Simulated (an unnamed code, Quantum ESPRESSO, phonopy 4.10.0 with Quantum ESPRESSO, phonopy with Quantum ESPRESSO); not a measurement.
**BaMo (Pm-3m): what a setting does to phonons from forces**

Wanted: convergence of finite-displacement phonons of BaMo (Pm-3m).

Main program and level: Quantum ESPRESSO 7.5; DFT PBE, plane waves, GBRV ultrasoft pseudopotentials (first level).

The structure was built from a prototype and need not be the compound's stable phase.

**1. Starting point**

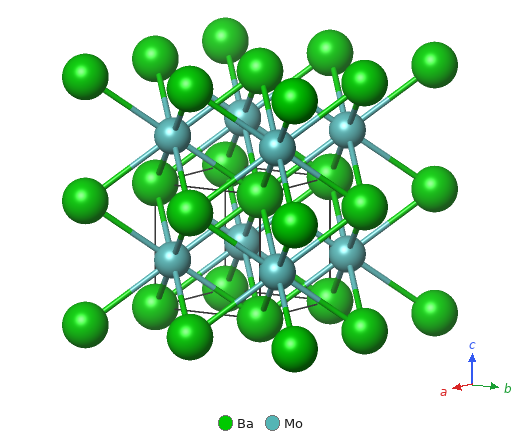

The cell as given, from a free direction (barium green, molybdenum teal). 2×2×2 cells are drawn. Some periodic images of atoms are drawn too.

**2. A probe with smearing**

A cheap run with smearing and empty bands tells whether the crystal has a gap, which sets the smearing width and the k meshes later on.

This step: DFT PBE, scalar-relativistic, plane waves, PAW; PAW set soft_1 (unnamed code).

The input, input.yaml:

```yaml
crystal:
  lattice:
    - [4.21096906, 0.0, 0.0]
    - [0.0, 4.21096906, 0.0]
    - [0.0, 0.0, 4.21096906]
  atoms:
    - { symbol: Ba, position: [0.0, 0.0, 0.0] }
    - { symbol: Mo, position: [0.5, 0.5, 0.5] }
kpoints:
  mp_grid: { grid: [4, 4, 4] }
hamiltonian:
  xc: pbe
  pseudopotentials: { kind: paw, paw: { folder: soft_1 } }
scf:
  occupations: { method: gaussian, width: 0.1 }
output:
  forces: true
  stress: true
  eigenvalues: true
```

Command:

```sh
$ dft run input.yaml --threads 4 --pin off --max-ram 9216MiB --backend cpu --events-out ev --progress --plain --runs-dir out
```

Numbers of over 12 decimals in the logs are rounded to 6 here.

Log:

```text
Engine: dft, aarch64-unknown-linux-gnu
Pseudopotentials: kind: paw
Pseudopotential: Ba, paw, valence charge 10, recommended cutoff 420 eV (normal), soft_1/Ba.paw
Pseudopotential: Mo, paw, valence charge 14, recommended cutoff 420 eV (normal), soft_1/Mo.paw
Functional definition: PBE
  parameter kappa = 0.804
  parameter beta = 0.066725
  exchange = pbe_x(kappa = kappa, mu = beta*pi^2/3)
  correlation = pbe_c(beta = beta)
Crystal: 2 atoms, lattice volume = 74.670 Å³
Basis set: ecut = 420 eV, 1419 PW (Γ), exchange–correlation on 60×60×60 points (8 copies of the dense FFT grid, shifted against one another)
Bands: 16, of which v1, the nominal top of the filled ones, is band 12 counted from 1 (11 counted from 0)
Symmetry: 48 space group operations
Space group: Pm-3m (ITA 221), of the structure as read, at distance tolerance 4.2e-5 Å
k-points: 10 of 64
[...]
E_aug_tail   = 0.000047  (compensation charges beyond the density's cutoff)
  E_ewald      = -1819.857264
  E_smearing   = -0.060863  (= −TS)
  E_closure    = -0.000000  (closes the sum)
  Σ components = -10901.543455   (vs F -10901.543455, Δ=0.00e0)
--- Forces (eV/Å), atoms counted from 1 ---
  atom   1  Ba    -0.00000000     0.00000000    -0.00000000
  atom   2  Mo     0.00000000    -0.00000000    -0.00000000
  max |Σ_I F_I| component: 2.24e-29 eV/Å
--- Stress (GPa, compression-positive) ---
       -6.837248       0.000000       0.000000
       -0.000000      -6.837248      -0.000000
        0.000000      -0.000000      -6.837248
  P = ⅓ Tr σ = -6.8372 GPa (-68.372 kbar)
--- Band table (eV; the first three rows and the last of 10) ---
  k-point 0: bands = [... 8 lower, 5.1961, 7.2223, 7.2223, 8.6815, 8.6815, 8.6815, 11.5822, 11.5822]
  k-point 1: bands = [... 8 lower, 5.9899, 7.4798, 7.6586, 8.6285, 8.6285, 8.7614, 10.9976, 11.1562]
  k-point 2: bands = [... 8 lower, 7.4163, 7.8252, 7.8448, 8.5988, 8.5988, 8.8465, 9.5960, 10.3560]
  k-point 9: bands = [... 8 lower, 8.3334, 8.3334, 8.3334, 8.7320, 8.7320, 8.7320, 9.3642, 9.3642]
[key lines of the parts left out:]
SCF converged after 10 iterations
Free energy (F): -10901.543455 eV
Fermi energy:    8.396489 eV
```

The job ended after 0.59 s (4 threads of Arm Neoverse V1, shared host; peak memory 0.33 GiB).

Worked out from the results:

```
pressure          : -6.837 GPa
volume per atom   : 37.34 Å³
gap on the k-mesh : 0 eV
```

No gap opens on this mesh, so smearing is kept; the start stands at -6.8 GPa.

**3. The level's own cell, Quantum ESPRESSO PBE**

A level has its own equilibrium cell, which is sought here. Plane waves with GBRV ultrasoft potentials: the basis doesn't move with the atoms and converges with the cutoff.

This step: DFT PBE, plane waves, GBRV ultrasoft pseudopotentials (Quantum ESPRESSO 7.5).

The input, relax.py:

```python
import os
import numpy as np
from ase.io import read, write
from ase.calculators.espresso import Espresso, EspressoProfile
from ase.constraints import FixSymmetry
from ase.optimize import BFGS
from ase.filters import FrechetCellFilter

def calculator(label):
    return Espresso(profile=EspressoProfile(command='mpirun -n 4 pw.x -nk 4', pseudo_dir=os.path.abspath('pseudo')), directory=label,
                    pseudopotentials={'Ba': 'Ba.upf', 'Mo': 'Mo.upf'}, kpts=(10, 10, 10),
                    input_data=dict(ecutwfc=54.0, ecutrho=324.0, occupations='smearing', smearing='fd', degauss=0.00735, conv_thr=1e-10,
                                    mixing_beta=0.7, electron_maxstep=200, tprnfor=True, tstress=True, disk_io='none'))

atoms = read('POSCAR')
atoms.set_constraint(FixSymmetry(atoms, symprec=1e-3))
atoms.calc = calculator('relax')
opt = BFGS(FrechetCellFilter(atoms), trajectory='relax.traj')
if not opt.run(fmax=0.002, steps=80):
    raise RuntimeError('relaxation not converged')
print('cell', atoms.cell.cellpar().round(4), 'volume per atom', round(atoms.get_volume() / len(atoms), 4))
```

The input, POSCAR:

```
Ba Mo
 1.0000000000000000
     4.2109690600000000    0.0000000000000000    0.0000000000000000
     0.0000000000000000    4.2109690600000000    0.0000000000000000
     0.0000000000000000    0.0000000000000000    4.2109690600000000
 Ba  Mo 
   1   1
Direct
  0.0000000000000000  0.0000000000000000  0.0000000000000000
  0.5000000000000000  0.5000000000000000  0.5000000000000000
```

Command:

```sh
$ python relax.py
```

Log:

```text
[clock times left out]
Step          Energy          fmax
BFGS:    0    -2847.847728        1.491532
BFGS:    1    -2847.939525        1.395808
BFGS:    2    -2848.433553        0.132031
BFGS:    3    -2848.435490        0.057900
BFGS:    4    -2848.436167        0.001324
cell [ 3.7426  3.7426  3.7426 90.     90.     90.    ] volume per atom 26.2111
```

The steps of the relaxation:

| step | energy less that of the first step (eV) | volume (Å³) |
| --- | --- | --- |
| 1 | 0.0000 | 74.67 |
| 2 | -0.0918 | 72.32 |
| 3 | -0.5858 | 53.58 |
| 4 | -0.5878 | 51.92 |
| 5 | -0.5884 | 52.42 |

| conventional cell, symmetrised | before | after | change |
| --- | --- | --- | --- |
| a (Å) | 4.211 | 3.743 | -11.1 % |
| b (Å) | 4.211 | 3.743 | -11.1 % |
| c (Å) | 4.211 | 3.743 | -11.1 % |
| volume (Å³/atom) | 37.34 | 26.21 | -29.8 % |

The relaxed structure:

```
Ba Mo
1.0
     3.74258    0.00000    0.00000
     0.00000    3.74258    0.00000
     0.00000    0.00000    3.74258
Ba Mo
1 1
Direct
  0.00000 0.00000 0.00000
  0.50000 0.50000 0.50000
```

Worked out from the results:

```yaml
volume_per_atom: 26.21 Å³
```

The cutoff is raised for this step, since the stress converges more slowly than the forces and a low one would shrink the cell.

**4. Displaced cells, k mesh 13×13×13**

At the zone centre all cells move alike, so single atoms of the unit cell are moved, by 0.02 Å along the few directions that symmetry leaves unlike.

The input, forces.py:

```python
import os
import numpy as np
from ase.io import read, write
from ase.calculators.espresso import Espresso, EspressoProfile
from glob import glob

def calculator(label):
    return Espresso(profile=EspressoProfile(command='mpirun -n 4 pw.x -nk 4', pseudo_dir=os.path.abspath('pseudo')), directory=label,
                    pseudopotentials={'Ba': 'Ba.upf', 'Mo': 'Mo.upf'}, kpts=(13, 13, 13),
                    input_data=dict(ecutwfc=40.0, ecutrho=240.0, occupations='smearing', smearing='fd', degauss=0.00735, conv_thr=1e-10,
                                    mixing_beta=0.7, electron_maxstep=200, tprnfor=True, tstress=False, disk_io='none'))

forces = []
for name in sorted(glob('POSCAR-*')):
    atoms = read(name, format='vasp')
    atoms.calc = calculator(name.replace('POSCAR', 'disp'))
    forces.append(atoms.get_forces())
    print(name, 'energy', round(atoms.get_potential_energy(), 6), 'eV  largest force', round(float(abs(forces[-1]).max()), 5), 'eV/A', flush=True)
np.save('forces.npy', np.array(forces))
```

The input, POSCAR:

```
Ba Mo
 1.0000000000000000
     3.7425847999999982    0.0000000000000000    0.0000000000000000
     0.0000000000000000    3.7425847999999982    0.0000000000000000
     0.0000000000000000    0.0000000000000000    3.7425847999999982
 Ba  Mo 
   1   1
Direct
  0.0000000000000000  0.0000000000000000  0.0000000000000000
  0.5000000000000000  0.5000000000000000  0.5000000000000000
```

The input, displace.py:

```python
import phonopy
from phonopy.interface.calculator import read_crystal_structure, write_supercells_with_displacements

cell, info = read_crystal_structure('POSCAR', interface_mode='vasp')
ph = phonopy.Phonopy(cell, supercell_matrix=[1, 1, 1], primitive_matrix='P')
ph.generate_displacements(distance=0.02)
write_supercells_with_displacements('vasp', ph.supercell, ph.supercells_with_displacements)
ph.save('phonopy_disp.yaml')
print(len(ph.supercells_with_displacements), 'displaced supercells of', len(ph.supercell), 'atoms')
```

Command:

```sh
$ python displace.py
$ python forces.py
```

Log:

```text
POSCAR-001 energy -2848.418354 eV  largest force 0.06672 eV/A
POSCAR-002 energy -2848.418345 eV  largest force 0.06712 eV/A
```

Hardware: 4 MPI ranks.

The largest force component is 0.067 eV/Å. The forces are taken at 40 Ry, well under the cutoff of the relaxation, so they carry a larger basis error.

**5. Force constants by phonopy, k mesh 13×13×13**

Forces over shifts give the constants, symmetry fills in the rest, and the drift of the forces is removed so that the acoustic modes vanish at Γ.

The input, phonons.py:

```python
import numpy as np
import phonopy

ph = phonopy.load('phonopy_disp.yaml', produce_fc=False, is_nac=False)
f = np.load('forces.npy')
ph.forces = f - f.mean(axis=1, keepdims=True)
ph.produce_force_constants()
ph.symmetrize_force_constants()
ph.run_qpoints([[0, 0, 0]])
print('THz', np.round(ph.qpoints.frequencies[0], 3))
ph.set_irreps([0, 0, 0], degeneracy_tolerance=0.05)
ph.show_irreps()
```

Command:

```sh
$ python phonons.py
```

Log:

```text
THz [-0.     0.     0.     3.805  3.805  3.805]

-------------------------------
  Irreducible representations
-------------------------------
q-point: [0. 0. 0.]
Point group: m-3m
Point group at q-point: m-3m

Original rotation matrices:

     1         2         3         4         5         6
 --------  --------  --------  --------  --------  --------
  1  0  0  -1  0  0   0 -1  0   0  1  0  -1  0  0   1  0  0
  0  1  0   0 -1  0   1  0  0  -1  0  0   0 -1  0   0  1  0
  0  0  1   0  0 -1   0  0  1   0  0 -1   0  0  1   0  0 -1

     7         8         9        10        11        12
 --------  --------  --------  --------  --------  --------
  0  1  0   0 -1  0   1  0  0  -1  0  0   0 -1  0   0  1  0
 -1  0  0   1  0  0   0 -1  0   0  1  0  -1  0  0   1  0  0
  0  0  1   0  0 -1   0  0 -1   0  0  1   0  0 -1   0  0  1

    13        14        15        16        17        18
 --------  --------  --------  --------  --------  --------
 -1  0  0   1  0  0   0  1  0   0 -1  0   0  0  1   0  0 -1
  0  1  0   0 -1  0   1  0  0  -1  0  0   1  0  0  -1  0  0
  0  0 -1   0  0  1   0  0 -1   0  0  1   0  1  0   0 -1  0

    19        20        21        22        23        24
 --------  --------  --------  --------  --------  --------
  0  0  1   0  0 -1   0  0  1   0  0 -1   0  0  1   0  0 -1
  0 -1  0   0  1  0  -1  0  0   1  0  0   0  1  0   0 -1  0
  1  0  0  -1  0  0   0 -1  0   0  1  0  -1  0  0   1  0  0

    25        26        27        28        29        30
 --------  --------  --------  --------  --------  --------
  0  0 -1   0  0  1   0  0 -1   0  0  1   0  0 -1   0  0  1
  1  0  0  -1  0  0   0 -1  0   0  1  0  -1  0  0   1  0  0
  0 -1  0   0  1  0  -1  0  0   1  0  0   0  1  0   0 -1  0

    31        32        33        34        35        36
 --------  --------  --------  --------  --------  --------
  0  0 -1   0  0  1   0  1  0   0 -1  0   1  0  0  -1  0  0
[...]
37        38        39        40        41        42
 --------  --------  --------  --------  --------  --------
[...]
43        44        45        46        47        48
 --------  --------  --------  --------  --------  --------
[...]
Transformation matrix:

 1.000  0.000  0.000
 0.000  1.000  0.000
 0.000  0.000  1.000

Rotation matrices after transformation matrix:

     E         i        C4        S4       C4^2       sgh
 --------  --------  --------  --------  --------  --------
[...]
C4        S4       C4^2       sgh       C2        sgd
 --------  --------  --------  --------  --------  --------
[...]
C4^2       sgh       C2        sgd       C3        S6
 --------  --------  --------  --------  --------  --------
[...]
C2        sgd       C3        S6        C4        S4
 --------  --------  --------  --------  --------  --------
[...]
C3        S6        C2        sgd       C3        S6
 --------  --------  --------  --------  --------  --------
[...]
C4        S4        C3        S6        C4        S4
 --------  --------  --------  --------  --------  --------
[...]
0  1  0   0 -1  0   0  0  1   0  0 -1   0  0  1   0  0 -1
  1  0  0  -1  0  0   1  0  0  -1  0  0   0 -1  0   0  1  0

    C3        S6        C2        sgd       C3        S6
 --------  --------  --------  --------  --------  --------
  0 -1  0   0  1  0  -1  0  0   1  0  0   0 -1  0   0  1  0
  0  0  1   0  0 -1   0  0  1   0  0 -1   0  0 -1   0  0  1
 -1  0  0   1  0  0   0  1  0   0 -1  0   1  0  0  -1  0  0

    C2        sgd       C3        S6        C4        S4
 --------  --------  --------  --------  --------  --------
 -1  0  0   1  0  0   0  1  0   0 -1  0   1  0  0  -1  0  0
  0  0 -1   0  0  1   0  0 -1   0  0  1   0  0 -1   0  0  1
  0 -1  0   0  1  0  -1  0  0   1  0  0   0  1  0   0 -1  0

Character table:

  1 (  -0.000): T1u
    ( 3,   0.0) ( 3, 180.0) ( 1,   0.0) ( 1, 180.0) ( 1, 180.0) ( 1,   0.0)
    ( 1,   0.0) ( 1, 180.0) ( 1, 180.0) ( 1,   0.0) ( 1, 180.0) ( 1,   0.0)
    ( 1, 180.0) ( 1,   0.0) ( 1, 180.0) ( 1,   0.0) ( 0,   0.0) ( 0,   0.0)
    ( 1, 180.0) ( 1,   0.0) ( 0,   0.0) ( 0,   0.0) ( 1,   0.0) ( 1, 180.0)
    ( 0,   0.0) ( 0,   0.0) ( 1, 180.0) ( 1,   0.0) ( 0,   0.0) ( 0,   0.0)
    ( 1,   0.0) ( 1, 180.0) ( 0,   0.0) ( 0,   0.0) ( 1,   0.0) ( 1, 180.0)
    ( 0,   0.0) ( 0,   0.0) ( 1, 180.0) ( 1,   0.0) ( 0,   0.0) ( 0,   0.0)
    ( 1, 180.0) ( 1,   0.0) ( 0,   0.0) ( 0,   0.0) ( 1,   0.0) ( 1, 180.0)

  4 (   3.805): T1u
    ( 3,   0.0) ( 3, 180.0) ( 1,   0.0) ( 1, 180.0) ( 1, 180.0) ( 1,   0.0)
    ( 1,   0.0) ( 1, 180.0) ( 1, 180.0) ( 1,   0.0) ( 1, 180.0) ( 1,   0.0)
    ( 1, 180.0) ( 1,   0.0) ( 1, 180.0) ( 1,   0.0) ( 0,   0.0) ( 0,   0.0)
    ( 1, 180.0) ( 1,   0.0) ( 0,   0.0) ( 0,   0.0) ( 1,   0.0) ( 1, 180.0)
    ( 0,   0.0) ( 0,   0.0) ( 1, 180.0) ( 1,   0.0) ( 0,   0.0) ( 0,   0.0)
    ( 1,   0.0) ( 1, 180.0) ( 0,   0.0) ( 0,   0.0) ( 1,   0.0) ( 1, 180.0)
    ( 0,   0.0) ( 0,   0.0) ( 1, 180.0) ( 1,   0.0) ( 0,   0.0) ( 0,   0.0)
    ( 1, 180.0) ( 1,   0.0) ( 0,   0.0) ( 0,   0.0) ( 1,   0.0) ( 1, 180.0)
```

Numbers from this step:

| Property | Result |
| --- | --- |
| highest optical zone-centre mode (no LO-TO term) | 126.9 cm⁻¹ |
| lowest optical zone-centre mode | 126.9 cm⁻¹ |

No LO-TO term; unit eigenvectors of the mass-weighted matrix. Modes at Γ, with each element's share of the kinetic energy:

| mode | frequency (cm⁻¹) | symmetry | Ba % | Mo % |
| --- | --- | --- | --- | --- |
| 1 | 0.0 | T1u | 59 | 41 |
| 2 | 0.0 | T1u | 59 | 41 |
| 3 | 0.0 | T1u | 59 | 41 |
| 4 | 126.9 | T1u | 41 | 59 |
| 5 | 126.9 | T1u | 41 | 59 |
| 6 | 126.9 | T1u | 41 | 59 |

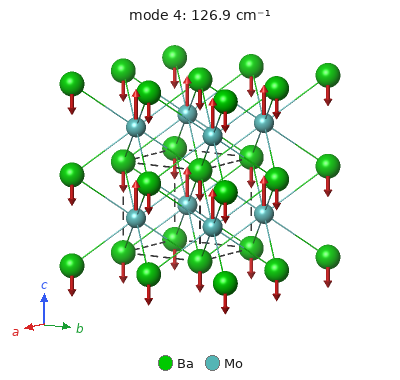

Displacement patterns of mode 4 at Γ; arrows are exaggerated. 2×2×2 cells are drawn. Some periodic images of atoms are drawn too.

The lowest optical mode at Γ lies at 127 cm⁻¹.

**6. Displaced cells, k mesh 4×4×4**

Forces are sums over the zone, so the k mesh is scanned at a fixed cell.

forces.py, as its differences from that of step 4:

```diff
@@ -8,3 +8,3 @@
     return Espresso(profile=EspressoProfile(command='mpirun -n 4 pw.x -nk 4', pseudo_dir=os.path.abspath('pseudo')), directory=label,
-                    pseudopotentials={'Ba': 'Ba.upf', 'Mo': 'Mo.upf'}, kpts=(13, 13, 13),
+                    pseudopotentials={'Ba': 'Ba.upf', 'Mo': 'Mo.upf'}, kpts=(4, 4, 4),
                     input_data=dict(ecutwfc=40.0, ecutrho=240.0, occupations='smearing', smearing='fd', degauss=0.00735, conv_thr=1e-10,
```

POSCAR is that of step 4.

displace.py is that of step 4.

Command:

```sh
$ python displace.py
$ python forces.py
```

Log:

```text
POSCAR-001 energy -2848.481244 eV  largest force 0.08477 eV/A
POSCAR-002 energy -2848.481236 eV  largest force 0.08515 eV/A
```

The largest force component is 0.085 eV/Å.

**7. From forces to phonons, k mesh 4×4×4**

phonons.py is that of step 5.

Command:

```sh
$ python phonons.py
```

Log:

```text
THz [-0.    -0.    -0.     4.287  4.287  4.287]

-------------------------------
  Irreducible representations
-------------------------------
q-point: [0. 0. 0.]
Point group: m-3m
Point group at q-point: m-3m

Original rotation matrices:

     1         2         3         4         5         6
 --------  --------  --------  --------  --------  --------
  1  0  0  -1  0  0   0 -1  0   0  1  0  -1  0  0   1  0  0
  0  1  0   0 -1  0   1  0  0  -1  0  0   0 -1  0   0  1  0
  0  0  1   0  0 -1   0  0  1   0  0 -1   0  0  1   0  0 -1

     7         8         9        10        11        12
 --------  --------  --------  --------  --------  --------
[...]
13        14        15        16        17        18
 --------  --------  --------  --------  --------  --------
[...]
37        38        39        40        41        42
[...]
43        44        45        46        47        48
[...]
Transformation matrix:

 1.000  0.000  0.000
 0.000  1.000  0.000
 0.000  0.000  1.000

[...]
C4        S4       C4^2       sgh       C2        sgd
[...]
C4^2       sgh       C2        sgd       C3        S6
[...]
C2        sgd       C3        S6        C4        S4
[...]
C3        S6        C2        sgd       C3        S6
[...]
C4        S4        C3        S6        C4        S4
[...]
C3        S6        C2        sgd       C3        S6
 --------  --------  --------  --------  --------  --------
[...]
C2        sgd       C3        S6        C4        S4
 --------  --------  --------  --------  --------  --------
[...]
0  0 -1   0  0  1   0  0 -1   0  0  1   0  0 -1   0  0  1
  0 -1  0   0  1  0  -1  0  0   1  0  0   0  1  0   0 -1  0

Character table:

  1 (  -0.000): T1u
    ( 3,   0.0) ( 3, 180.0) ( 1,   0.0) ( 1, 180.0) ( 1, 180.0) ( 1,   0.0)
    ( 1,   0.0) ( 1, 180.0) ( 1, 180.0) ( 1,   0.0) ( 1, 180.0) ( 1,   0.0)
    ( 1, 180.0) ( 1,   0.0) ( 1, 180.0) ( 1,   0.0) ( 0,   0.0) ( 0,   0.0)
[...]
4 (   4.287): T1u
[...]
( 0,   0.0) ( 0,   0.0) ( 1, 180.0) ( 1,   0.0) ( 0,   0.0) ( 0,   0.0)
    ( 1, 180.0) ( 1,   0.0) ( 0,   0.0) ( 0,   0.0) ( 1,   0.0) ( 1, 180.0)
```

The highest optical mode goes from 127 cm⁻¹ in the first run to 143 cm⁻¹ in the same cell.

**8. Side by side: Quantum ESPRESSO PBE GBRV ultrasoft 40 (own cell), k 13x13x13 and Quantum ESPRESSO PBE GBRV ultrasoft 40, k 4x4x4**

Both runs label their modes, so like is set beside like.

Numbers from this step:

| Property | Result |
| --- | --- |
| root-mean-square difference | 16.09 cm⁻¹ |
| largest difference | 16.09 cm⁻¹ |

Optical modes, paired by symmetry label. Frequencies side by side, by row:

| q (reciprocal lattice) | mode | Quantum ESPRESSO PBE GBRV ultrasoft 40 (own cell), k 13x13x13 (cm⁻¹) | Quantum ESPRESSO PBE GBRV ultrasoft 40, k 4x4x4 (cm⁻¹) |
| --- | --- | --- | --- |
| 0 0 0 | 4 | 126.9 | 143 |
| 0 0 0 | 5 | 126.9 | 143 |
| 0 0 0 | 6 | 126.9 | 143 |

The largest difference on the solved modes is 16.1 cm⁻¹, 13 % of the first level's highest frequency, on a mode that goes from 127 to 143 cm⁻¹.

**9. Forces on displaced atoms, k mesh 6×6×6**

forces.py, as its differences from that of step 6:

```diff
@@ -8,3 +8,3 @@
     return Espresso(profile=EspressoProfile(command='mpirun -n 4 pw.x -nk 4', pseudo_dir=os.path.abspath('pseudo')), directory=label,
-                    pseudopotentials={'Ba': 'Ba.upf', 'Mo': 'Mo.upf'}, kpts=(4, 4, 4),
+                    pseudopotentials={'Ba': 'Ba.upf', 'Mo': 'Mo.upf'}, kpts=(6, 6, 6),
                     input_data=dict(ecutwfc=40.0, ecutrho=240.0, occupations='smearing', smearing='fd', degauss=0.00735, conv_thr=1e-10,
```

POSCAR is that of step 6.

displace.py is that of step 6.

Command:

```sh
$ python displace.py
$ python forces.py
```

Log:

```text
POSCAR-001 energy -2848.408472 eV  largest force 0.06227 eV/A
POSCAR-002 energy -2848.408462 eV  largest force 0.06267 eV/A
```

The largest force component is 0.063 eV/Å.

(Part 1 of 2 ends here.)

[Host names and launcher messages were left out of these logs when they were recorded.]

[Logs are printed without paths, hosts, clocks, repeated set-up lines and the standing remarks that a program may print on its own settings, such as how far it seeks lower states.]

[Hosts, paths, dates, database ids (printed as entryN), source tags and the programs' standing remarks are cut or masked in the printed files.]
